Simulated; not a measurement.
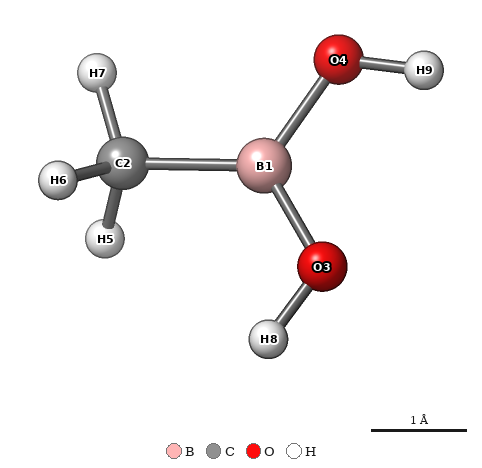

CH5BO2, before the relaxation. Style: ball-and-stick. Shown at a tilt.

It is one of the separated reactants of a reaction.

Computed with RKS PBE0-D4/def2-TZVP.

Input file:
```yaml
crystal:
  periodic: [false, false, false]
  atoms:
    - {symbol: B, position_ang: [-0.496560, -0.347904, -0.232143]}
    - {symbol: C, position_ang: [0.357583, -0.498156, 1.069663]}
    - {symbol: O, position_ang: [-1.524819, -1.167612, -0.592618]}
    - {symbol: O, position_ang: [-0.221034, 0.676462, -1.108636]}
    - {symbol: H, position_ang: [-0.276715, -0.451795, 1.960388]}
    - {symbol: H, position_ang: [0.860045, -1.470258, 1.094876]}
    - {symbol: H, position_ang: [1.119222, 0.277287, 1.156242]}
    - {symbol: H, position_ang: [-1.696838, -1.872489, 0.033772]}
    - {symbol: H, position_ang: [-0.799149, 0.684186, -1.877715]}
basis:
  gaussian: {orbitals: def2-TZVP}
hamiltonian: {xc: pbe0, dispersion: d4}
relax: {f_tol: 0.005, max_steps: 200}
```

Launched with:
```bash
dft run in.yaml --threads 4 --pin off --events-out ev --progress --plain --max-ram 9574MiB
```

**What does the optimiser find from here?**

Over 5 geometry steps the energy falls by 0.26 kcal/mol. The largest force component goes from 0.7 to 0.0032 eV/Å. The atom that moves furthest after the best rigid fit is H8 (0.027 Å). By element the largest moves are H 0.027 Å, B 0.022 Å, O 0.010 Å, C 0.007 Å. Some distances before and after: B1–O4 1.376 → 1.362 Å, B1–O3 1.364 → 1.372 Å, B1–C2 1.564 → 1.571 Å.

Final geometry:

```xyz
9

B    -0.4941   -0.3329   -0.2475
C     0.3522   -0.5003    1.0652
O    -1.5255   -1.1716   -0.5886
O    -0.2147    0.6839   -1.1090
H    -0.2850   -0.4557    1.9544
H     0.8518   -1.4743    1.0889
H     1.1163    0.2716    1.1593
H    -1.6780   -1.8674    0.0524
H    -0.8013    0.6764   -1.8713
```

The PBE0-D4/def2-TZVP relaxation behind this (9 atoms in its input) took 10 s (wall time) on 4 threads of Intel Xeon Platinum 8259CL. The host was shared, so the time is rough. The program was a development build.
